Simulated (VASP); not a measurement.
Run report: MgS, geometry relaxation

- system: MgS (Fm-3m, 2 atoms in the cell)
- method: DFT, plane waves, PAW, settings varied from a PBE run (VASP 6.6.1)

The structure was built on a prototype by a generator.

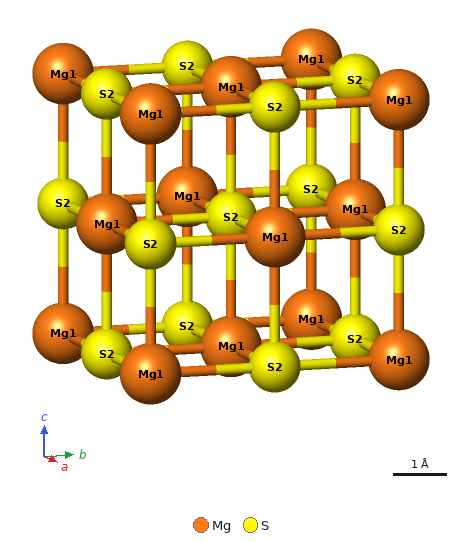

**Figure 1.** The input geometry (ball-and-stick view of the cell 4 times as large as that of the calculation, set on its symmetry axes, seen slightly off an axis; atoms are numbered from 1 in the order of the input).

INCAR
```
ENCUT = 600.000000
SIGMA = 0.020000
EDIFF = 1.00e-07
EDIFFG = -5.00e-03
GGA = PE
PREC = Accurate
ISMEAR = -1
NELM = 120
NSW = 40
LASPH = .TRUE.
LCHARG = .FALSE.
LWAVE = .FALSE.
LREAL = .FALSE.
NBANDS = 8
ISIF = 4
IBRION = 2
POTIM = 0.2
```

KPOINTS
```
KPOINTS created by Atomic Simulation Environment
0
Gamma
8 8 8
0 0 0
```

POSCAR
```
Mg S
 1.0000000000000000
     0.0000000000000000    2.5098989999999999    2.5098989999999999
     2.5098989999999999    0.0000000000000000    2.5098989999999999
     2.5098989999999999    2.5098989999999999    0.0000000000000000
 Mg  S
   1   1
Cartesian
  0.0000000000000000  0.0000000000000000  0.0000000000000000
  2.5098989999999999  2.5098989999999999  2.5098989999999999
```

Machine: 1 CPU thread, shared host.

Command:
```bash
mpirun -np 1 vasp_std
```

OSZICAR
```
N       E                     dE             d eps       ncg     rms          rms(c)
DAV:   1     0.258244134193E+02    0.25824E+02   -0.41736E+03   464   0.936E+02
DAV:   2    -0.772619659492E+01   -0.33551E+02   -0.32384E+02   632   0.118E+02
DAV:   3    -0.874278528433E+01   -0.10166E+01   -0.10166E+01   592   0.269E+01
DAV:   4    -0.874619612641E+01   -0.34108E-02   -0.34108E-02   728   0.181E+00
DAV:   5    -0.874620324060E+01   -0.71142E-05   -0.71142E-05   600   0.571E-02    0.494E+00
DAV:   6    -0.841474985692E+01    0.33145E+00   -0.79257E-01   496   0.462E+00    0.393E+00
DAV:   7    -0.837413834079E+01    0.40612E-01   -0.23962E-01   568   0.271E+00    0.249E+00
DAV:   8    -0.837468667083E+01   -0.54833E-03   -0.10842E-02   544   0.888E-01    0.866E-01
DAV:   9    -0.837458086879E+01    0.10580E-03   -0.36054E-04   568   0.166E-01    0.225E-01
DAV:  10    -0.837461469310E+01   -0.33824E-04   -0.86259E-05   696   0.671E-02    0.121E-02
DAV:  11    -0.837461255339E+01    0.21397E-05   -0.15042E-05   528   0.209E-02    0.733E-03
DAV:  12    -0.837461254444E+01    0.89501E-08   -0.27155E-07   656   0.463E-03
   1 F= -.83746125E+01 E0= -.83746125E+01  d E =-.837461E+01
```

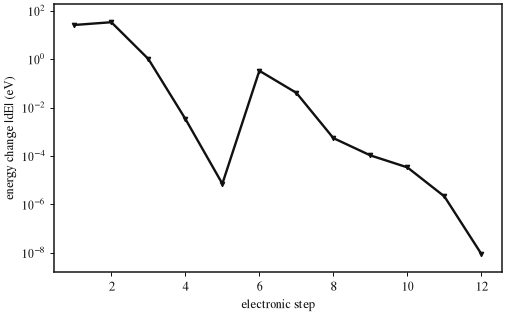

**Figure 2.** Convergence of the self-consistent field: energy change |dE| against the electronic step. It takes 12 electronic steps. The density is held fixed in the first few steps, and dE rises again when its update begins.

Parts of OUTCAR
```
k-points           NKPTS =     29   k-points in BZ     NKDIM =     29   number of bands    NBANDS=      8

   NELECT =       8.0000    total number of electrons

   dimension x,y,z NGX =    28 NGY =   28 NGZ =   28
   dimension x,y,z NGXF=    56 NGYF=   56 NGZF=   56

  energy-cutoff  :      600.00
  volume of cell :       31.62
      direct lattice vectors                 reciprocal lattice vectors
     0.000000000  2.509899000  2.509899000    -0.199211203  0.199211203  0.199211203
     2.509899000  0.000000000  2.509899000     0.199211203 -0.199211203  0.199211203
     2.509899000  2.509899000  0.000000000     0.199211203  0.199211203 -0.199211203

 k-points in reciprocal lattice and weights: KPOINTS created by Atomic Simulation Env
   0.00000000  0.00000000  0.00000000       0.002
   0.12500000  0.00000000  0.00000000       0.016
   0.25000000  0.00000000  0.00000000       0.016
   0.37500000  0.00000000  0.00000000       0.016
   0.50000000  0.00000000  0.00000000       0.008
   0.12500000  0.12500000  0.00000000       0.012
   0.25000000  0.12500000  0.00000000       0.047
   0.37500000  0.12500000  0.00000000       0.047
   0.50000000  0.12500000  0.00000000       0.047
  -0.37500000  0.12500000  0.00000000       0.047
  -0.25000000  0.12500000  0.00000000       0.047
  -0.12500000  0.12500000  0.00000000       0.023
   0.25000000  0.25000000  0.00000000       0.012
   0.37500000  0.25000000  0.00000000       0.047
   0.50000000  0.25000000  0.00000000       0.047
  -0.37500000  0.25000000  0.00000000       0.047
  -0.25000000  0.25000000  0.00000000       0.023
   0.37500000  0.37500000  0.00000000       0.012
   0.50000000  0.37500000  0.00000000       0.047
  -0.37500000  0.37500000  0.00000000       0.023
   0.50000000  0.50000000  0.00000000       0.006
   0.37500000  0.25000000  0.12500000       0.047
   0.50000000  0.25000000  0.12500000       0.094
  -0.37500000  0.25000000  0.12500000       0.047
   0.50000000  0.37500000  0.12500000       0.047
  -0.37500000  0.37500000  0.12500000       0.094
  -0.25000000  0.37500000  0.12500000       0.047
  -0.37500000  0.50000000  0.12500000       0.023
  -0.25000000  0.50000000  0.25000000       0.012

 E-fermi :   5.1280

 k-point     1 :       0.0000    0.0000    0.0000
  band No.  band energies     occupation
      1      -8.5830      2.00000
      2       4.7456      2.00000
      3       4.7456      2.00000
      4       4.7456      2.00000
      5       9.3681      0.00000
      6      12.6051      0.00000
      7      12.6051      0.00000
      8      12.6051      0.00000

 k-point     2 :       0.1250    0.0000    0.0000
  band No.  band energies     occupation
      1      -8.4049      2.00000
      2       3.6223      2.00000
      3       4.6189      2.00000
      4       4.6189      2.00000
      5      10.0926      0.00000
      6      12.4105      0.00000
      7      12.9063      0.00000
      8      12.9063      0.00000

 k-point     3 :       0.2500    0.0000    0.0000
  band No.  band energies     occupation
      1      -7.9163      2.00000
      2       1.6575      2.00000
      3       4.3465      2.00000
      4       4.3465      2.00000
      5      10.0667      0.00000
      6      12.6611      0.00000
      7      12.6611      0.00000
      8      13.7289      0.00000

 k-point     4 :       0.3750    0.0000    0.0000
  band No.  band energies     occupation
      1      -7.3008      2.00000
      2      -0.0030      2.00000
      3       4.1101      2.00000
      4       4.1101      2.00000
      5       9.6117      0.00000
      6      12.0133      0.00000
      7      12.0133      0.00000
      8      15.7157      0.00000

 k-point     5 :       0.5000    0.0000    0.0000
  band No.  band energies     occupation
      1      -6.9831      2.00000
      2      -0.6876      2.00000
      3       4.0204      2.00000
      4       4.0204      2.00000
      5       9.4389      0.00000
      6      11.7657      0.00000
      7      11.7657      0.00000
      8      16.0346      0.00000

 k-point     6 :       0.1250    0.1250    0.0000
  band No.  band energies     occupation
      1      -8.3463      2.00000
      2       3.6920      2.00000
      3       4.3584      2.00000
      4       4.3584      2.00000
      5      10.5035      0.00000
      6      11.5765      0.00000
      7      13.4084      0.00000
      8      13.4084      0.00000

 k-point     7 :       0.2500    0.1250    0.0000
  band No.  band energies     occupation
      1      -7.9622      2.00000
      2       2.2216      2.00000
      3       4.0209      2.00000
      4       4.0797      2.00000
      5      10.7009      0.00000
      6      11.7307      0.00000
      7      12.4131      0.00000
      8      13.7026      0.00000

 k-point     8 :       0.3750    0.1250    0.0000
  band No.  band energies     occupation
      1      -7.3801      2.00000
      2       0.5715      2.00000
      3       3.6560      2.00000
      4       3.8034      2.00000
      5      10.2317      0.00000
      6      11.5992      0.00000
      7      12.9909      0.00000
      8      13.5003      0.00000

 k-point     9 :       0.5000    0.1250    0.0000
  band No.  band energies     occupation
      1      -6.9303      2.00000
      2      -0.4208      2.00000
      3       3.2916      2.00000
      4       3.7959      2.00000
      5      10.0851      0.00000
      6      11.2845      0.00000
      7      12.3978      0.00000
      8      15.5500      0.00000

 k-point    10 :      -0.3750    0.1250    0.0000
  band No.  band energies     occupation
      1      -7.0367      2.00000
      2      -0.1980      2.00000
      3       3.1539      2.00000
      4       3.9972      2.00000
      5      10.2923      0.00000
      6      11.4474      0.00000
      7      12.2386      0.00000
      8      15.5068      0.00000

 k-point    11 :      -0.2500    0.1250    0.0000
  band No.  band energies     occupation
      1      -7.5832      2.00000
      2       1.0813      2.00000
      3       3.3262      2.00000
      4       4.3235      2.00000
      5      10.7505      0.00000
      6      12.0814      0.00000
      7      12.5831      0.00000
      8      13.4988      0.00000

 k-point    12 :      -0.1250    0.1250    0.0000
  band No.  band energies     occupation
      1      -8.1229      2.00000
      2       2.6471      2.00000
      3       3.8949      2.00000
      4       4.5996      2.00000
      5      10.9068      0.00000
      6      11.9372      0.00000
      7      13.1347      0.00000
      8      13.3075      0.00000

 k-point    13 :       0.2500    0.2500    0.0000
  band No.  band energies     occupation
      1      -7.7057      2.00000
      2       1.9590      2.00000
      3       3.6113      2.00000
      4       3.6113      2.00000
      5      10.1024      0.00000
      6      10.1594      0.00000
      7      13.7686      0.00000
      8      15.2857      0.00000

 k-point    14 :       0.3750    0.2500    0.0000
  band No.  band energies     occupation
      1      -7.2336      2.00000
      2       0.9668      2.00000
      3       3.0188      2.00000
      4       3.3486      2.00000
      5       9.4428      0.00000
      6      10.3205      0.00000
      7      14.0313      0.00000
      8      14.9089      0.00000

 k-point    15 :       0.5000    0.2500    0.0000
  band No.  band energies     occupation
      1      -6.7841      2.00000
      2       0.1869      2.00000
      3       2.1885      2.00000
      4       3.3345      2.00000
      5       9.2809      0.00000
      6      11.6868      0.00000
      7      14.0384      0.00000
      8      14.0545      0.00000

 k-point    16 :      -0.3750    0.2500    0.0000
  band No.  band energies     occupation
      1      -6.7133      2.00000
      2       0.1373      2.00000
      3       1.6925      2.00000
      4       3.5731      2.00000
      5       9.6871      0.00000
      6      12.6248      0.00000
      7      13.4196      0.00000
      8      14.5013      0.00000

 k-point    17 :      -0.2500    0.2500    0.0000
  band No.  band energies     occupation
      1      -7.0880      2.00000
      2       0.6341      2.00000
      3       2.0281      2.00000
      4       3.9744      2.00000
      5      10.5668      0.00000
      6      12.8471      0.00000
      7      13.0082      0.00000
      8      13.1566      0.00000

 k-point    18 :       0.3750    0.3750    0.0000
  band No.  band energies     occupation
      1      -6.9183      2.00000
      2       0.5427      2.00000
      3       3.0215      2.00000
      4       3.0215      2.00000
      5       8.4166      0.00000
      6       9.1154      0.00000
      7      16.3044      0.00000
      8      17.3121      0.00000

 k-point    19 :       0.5000    0.3750    0.0000
  band No.  band energies     occupation
      1      -6.6061      2.00000
      2       0.2032      2.00000
      3       2.2722      2.00000
      4       2.9503      2.00000
      5       8.3126      0.00000
      6       9.6455      0.00000
      7      16.1972      0.00000
      8      16.3310      0.00000

 k-point    20 :      -0.3750    0.3750    0.0000
  band No.  band energies     occupation
      1      -6.5188      2.00000
      2       0.5071      2.00000
      3       1.1226      2.00000
      4       3.1573      2.00000
      5       8.7714      0.00000
      6      11.5906      0.00000
      7      14.8864      0.00000
      8      15.4105      0.00000

 k-point    21 :       0.5000    0.5000    0.0000
  band No.  band energies     occupation
      1      -6.5207      2.00000
      2      -0.0434      2.00000
      3       2.8073      2.00000
      4       2.8073      2.00000
      5       7.7475      0.00000
      6       8.7772      0.00000
      7      17.8522      0.00000
      8      17.8662      0.00000

 k-point    22 :       0.3750    0.2500    0.1250
  band No.  band energies     occupation
      1      -7.5285      2.00000
      2       1.3692      2.00000
      3       3.0340      2.00000
      4       3.9333      2.00000
      5      10.9963      0.00000
      6      11.1401      0.00000
      7      12.2318      0.00000
      8      14.4547      0.00000

 k-point    23 :       0.5000    0.2500    0.1250
  band No.  band energies     occupation
      1      -7.0010      2.00000
      2       0.3659      2.00000
      3       2.4249      2.00000
      4       3.5697      2.00000
      5      10.6268      0.00000
      6      11.3457      0.00000
      7      12.8076      0.00000
      8      14.2513      0.00000

 k-point    24 :      -0.3750    0.2500    0.1250
  band No.  band energies     occupation
      1      -6.7401      2.00000
      2      -0.1177      2.00000
      3       2.2676      2.00000
      4       3.3877      2.00000
      5      10.5563      0.00000
      6      11.0675      0.00000
      7      13.5020      0.00000
      8      14.6812      0.00000

 k-point    25 :       0.5000    0.3750    0.1250
  band No.  band energies     occupation
      1      -6.8267      2.00000
      2       0.5165      2.00000
      3       2.3732      2.00000
      4       2.9046      2.00000
      5       9.4060      0.00000
      6      10.3326      0.00000
      7      13.8412      0.00000
      8      16.1173      0.00000

 k-point    26 :      -0.3750    0.3750    0.1250
  band No.  band energies     occupation
      1      -6.5569      2.00000
      2       0.4541      2.00000
      3       1.4889      2.00000
      4       2.7275      2.00000
      5       9.7065      0.00000
      6      11.7695      0.00000
      7      13.4119      0.00000
      8      14.9546      0.00000

 k-point    27 :      -0.2500    0.3750    0.1250
  band No.  band energies     occupation
      1      -6.6407      2.00000
      2       0.5606      2.00000
      3       1.2877      2.00000
      4       3.0518      2.00000
      5      10.2459      0.00000
      6      12.3357      0.00000
      7      12.9793      0.00000
      8      14.4317      0.00000

 k-point    28 :      -0.3750    0.5000    0.1250
  band No.  band energies     occupation
      1      -6.4904      2.00000
      2       0.2336      2.00000
      3       2.1359      2.00000
      4       2.4030      2.00000
      5       8.8388      0.00000
      6      10.0413      0.00000
      7      15.3759      0.00000
      8      16.0232      0.00000

 k-point    29 :      -0.2500    0.5000    0.2500
  band No.  band energies     occupation
      1      -6.4595      2.00000
      2       1.0260      2.00000
      3       1.0260      2.00000
      4       2.0703      2.00000
      5      10.4198      0.00000
      6      12.8434      0.00000
      7      12.8434      0.00000
      8      13.2402      0.00000

  Total        2.2467474      2.2467474      2.2467474     -0.0000000      0.0000000      0.0000000
  in kB      113.8324521    113.8324521    113.8324521     -0.0000000      0.0000000      0.0000000
  external PRESSURE =     113.8324521 kB  Pullay stress =       0.0000000 kB

 POSITION                                       TOTAL-FORCE (eV/Angst)
 -----------------------------------------------------------------------------------
      0.00000      0.00000      0.00000        -0.000000     -0.000000      0.000000
      2.50990      2.50990      2.50990         0.000000      0.000000      0.000000
 -----------------------------------------------------------------------------------
    total drift:                                0.000000      0.000000      0.000000

  FREE ENERGIE OF THE ION-ELECTRON SYSTEM (eV)
  ---------------------------------------------------
  free  energy   TOTEN  =        -8.3746125444 eV

  energy  without entropy=       -8.3746125444  energy(sigma->0) =       -8.37461254
```

CONTCAR
```
Mg S
   1.00000000000000
     0.0000000000000000    2.5098989999999999    2.5098989999999999
     2.5098989999999999    0.0000000000000000    2.5098989999999999
     2.5098989999999999    2.5098989999999999    0.0000000000000000
  Mg              S
     1     1
Direct
     0.0000000000000000    0.0000000000000000    0.0000000000000000
     0.5000000000000000    0.5000000000000000    0.5000000000000000

  0.00000000E+00  0.00000000E+00  0.00000000E+00
  0.00000000E+00  0.00000000E+00  0.00000000E+00
```

Key numbers

- outcome: converged
- space group (tolerance 0.01 Å): Fm-3m (225)
- electrons treated: 8
- free energy: −8.3746 eV
- Fermi energy: 5.128 eV
- pressure: 11.38 GPa
- final volume: 31.62 Å³
- largest force (length of the vector): under 0.001 eV/Å
- wall time: 12 s
- peak memory: 0.16 GiB

Settings chosen away from the usual ones: NBANDS changed; ISIF = 4; IBRION = 2; POTIM = 0.2. The cell is under a pressure of 11.4 GPa at this level, so it is not at its equilibrium volume.

Hardware used: one MPI rank of Intel Xeon Platinum 8488C. The machine was shared with other jobs.
